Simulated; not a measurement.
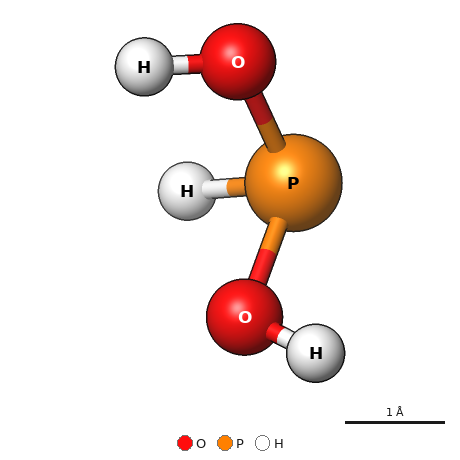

The picture shows the input geometry.

Input file:

```yaml
crystal:
  periodic: [false, false, false]
  atoms:
    - {symbol: O, position_ang: [-0.973816, -0.501272, -0.624058]}
    - {symbol: P, position_ang: [0.322494, 0.508484, -0.512754]}
    - {symbol: O, position_ang: [1.222998, -0.134293, 0.686309]}
    - {symbol: H, position_ang: [-0.859354, -1.118614, -1.351548]}
    - {symbol: H, position_ang: [-0.409664, 1.467664, 0.250452]}
    - {symbol: H, position_ang: [0.739342, -0.286070, 1.505400]}
basis:
  gaussian: {orbitals: "6-31G*"}
hamiltonian: {xc: {name: PBE}, dispersion: d3bj}
md: {timestep: 0.5 fs, n_steps: 30, ensemble: nvt_langevin, temperature: 1500, initial_velocities: maxwell_boltzmann, friction: 0.01, seed: 50}
```

It was started with:

```sh
dft run in.yaml --threads 2 --pin off --events-out ev --progress --plain --max-ram 4352MiB
```

What the program printed (its end):

```
mean field -13422.36214855 eV, -493.2627109554 hartree, gradient 2.2e-5 eV, S^2 0.000000; 1 other end points of the search recorded, 0 dependent functions left out
the calculation of the forces begins
reference -13422.36217231 eV, -493.2627118285 hartree; 17, 17 occupied and 38, 38 virtual orbitals, 620 factors
md step    30: t =    15.00 fs  T =  1104.4 K  F+E_penalty+E_count = -13422.44525595 eV  E_kin = 0.856535 eV  (25 SCF iters)
Total energy: -13422.44527971 eV, -493.2657659691 hartree
Atom 0 at    -1.048715    -0.567957    -0.700086 Å, force    -0.052829     0.323702     0.900775 eV/Å
Atom 1 at     0.318751     0.390528    -0.538532 Å, force     1.430589     0.719134     0.138054 eV/Å
Atom 2 at     1.275356     0.040383     0.856016 Å, force    -0.590335     0.026634    -1.014566 eV/Å
Atom 3 at    -0.623731    -1.324021    -1.128596 Å, force    -0.278016    -0.802674    -0.474331 eV/Å
Atom 4 at    -0.387578     1.587905    -0.106452 Å, force    -0.048993    -0.369529     0.184875 eV/Å
Atom 5 at     0.989031     0.403870     1.712171 Å, force    -0.460417     0.102733     0.265192 eV/Å
Dipole moment:    -0.099996     0.009687     0.189838 e Å
```

The run converged.

The calculation behind this (6 atoms in its input) took 14 s of wall time on 2 threads of AMD EPYC 7B13. The host was shared, and the program was a development build.
